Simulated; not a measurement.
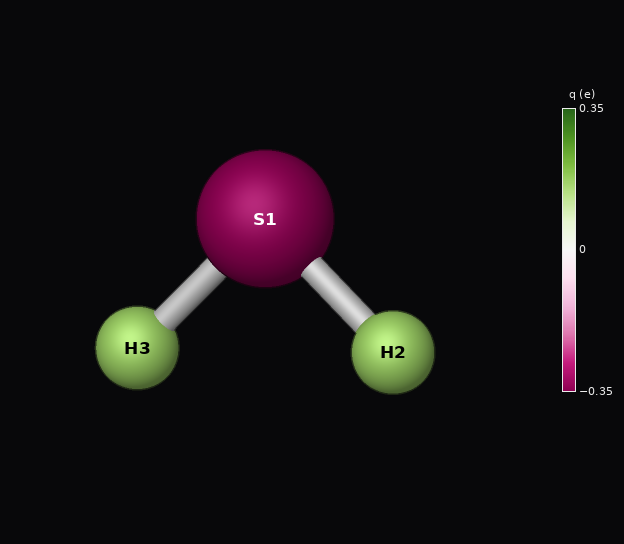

Atoms are coloured by their Mulliken charges. Computed geometry: PBE0-D4/def2-TZVP optimisation. Level of theory: RKS PBE0-D4/def2-TZVP.

List the Mulliken charges.

| atom | value (e) |
| --- | --- |
| S1 | −0.35 |
| H2 | 0.17 |
| H3 | 0.17 |

Mulliken values depend strongly on the basis set and can even reverse the polarity of a bond.

Time and hardware: the PBE0-D4/def2-TZVP relaxation behind this (3 atoms in its input) needed 0.55 s on 4 threads of Arm Neoverse V2. The host was shared, and the program was a development build.
